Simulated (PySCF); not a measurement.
**C₃H₉B₂N₂P (SMILES C#CCB(P)B(N)N): density, localisation and related maps**

```yaml
atoms:
  - { symbol: C, position_ang: [1.8155, 2.5424, -0.3312] }
  - { symbol: C, position_ang: [1.7460, 1.3467, -0.3342] }
  - { symbol: C, position_ang: [1.6820, -0.0982, -0.3081] }
  - { symbol: B, position_ang: [0.3176, -0.7223, 0.2378] }
  - { symbol: P, position_ang: [0.5310, -2.3804, 1.1171] }
  - { symbol: B, position_ang: [-1.1766, 0.0359, 0.1194] }
  - { symbol: N, position_ang: [-2.3209, -0.6702, -0.3116] }
  - { symbol: N, position_ang: [-1.3506, 1.3887, 0.4627] }
  - { symbol: H, position_ang: [1.8763, 3.5896, -0.3397] }
  - { symbol: H, position_ang: [2.5561, -0.4702, 0.2406] }
  - { symbol: H, position_ang: [1.7987, -0.4532, -1.3405] }
  - { symbol: H, position_ang: [1.4498, -2.9847, 0.2717] }
  - { symbol: H, position_ang: [-0.5602, -3.0702, 0.6176] }
  - { symbol: H, position_ang: [-2.3171, -1.6438, -0.5559] }
  - { symbol: H, position_ang: [-3.2300, -0.2499, -0.4038] }
  - { symbol: H, position_ang: [-2.2359, 1.8645, 0.4241] }
  - { symbol: H, position_ang: [-0.5886, 1.9873, 0.7230] }
```

Geometry: GFN2-xTB.

These are results of PBE0/def2-SVPD, SCF density, gas phase (PySCF 2.14.0), not measurements.

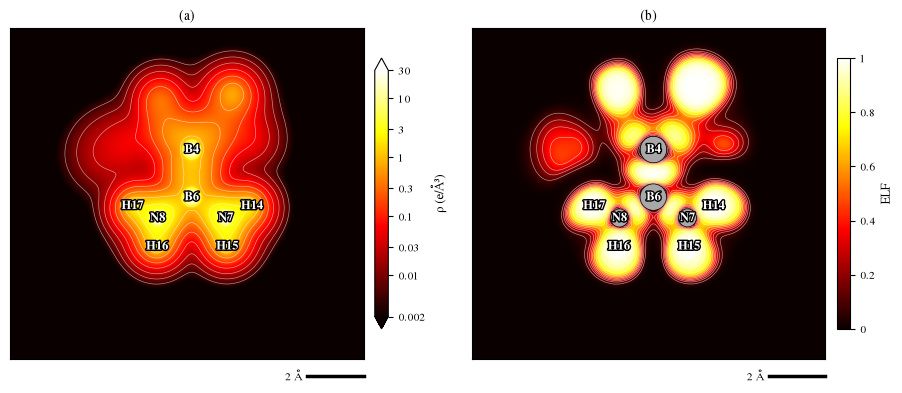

Figure 1. (a) electron density; (b) electron localisation function on the plane of atoms B6, N7 and H15. Grey discs cover the atomic cores in the ELF map.

### Interpret the plot.

- The section cuts through B, N and H sites.
- B–N (1.41 Å): ρ is about 1.9 e/Å³ halfway; the ELF peaks at about 0.95 between the atoms, as expected for a short, strongly polar bond.
- B–B (1.68 Å): ρ is about 1.1 e/Å³ halfway; the ELF peaks at about 1 between the atoms: a covalent bond.
- N–H (1.00 Å): ρ is about 2.9 e/Å³ halfway; the ELF climbs to about 1 towards the hydrogen, as it does in any bond to H; a covalent bond by its length.

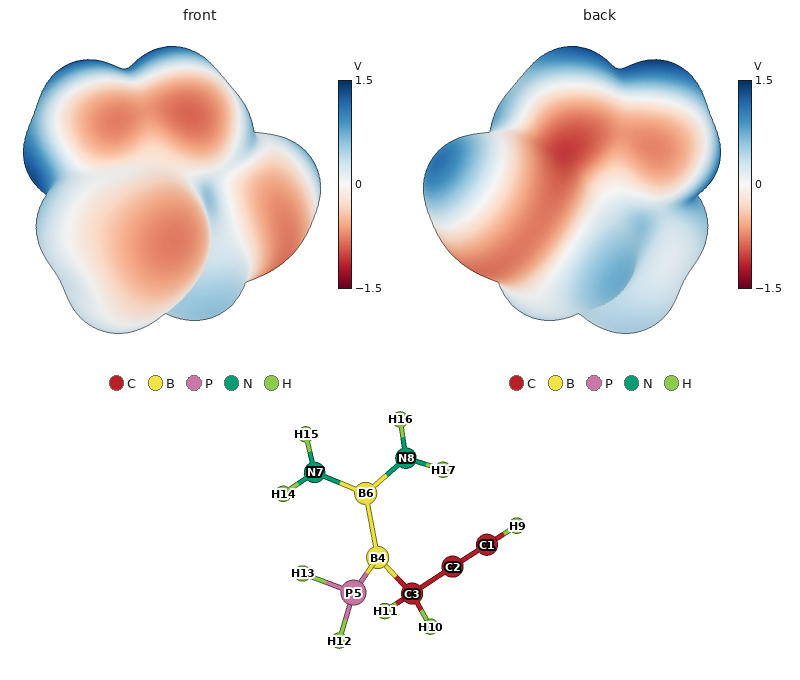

Figure 2. The electrostatic potential painted on the density surface at 0.001 e/bohr³, seen from the front and from behind; the colour scale runs from red (negative) to blue (positive). The bare structure is drawn below in the same view.

### Describe the electrostatic potential map.

The most negative region (about −1.0 V) lies over C1, C2 and N8, the most positive (about +1.3 V) over H14, H15 and H16.

### What dipole moment does the calculation give?

Its dipole moment is 1.65 D.

Run time: the TDDFT PBE0/def2-SVPD run behind this (17 atoms in its input) took 1.7 min of wall time on one thread of Arm Neoverse N1, with a peak memory of 0.95 GiB. The host was shared, so the time is rough.
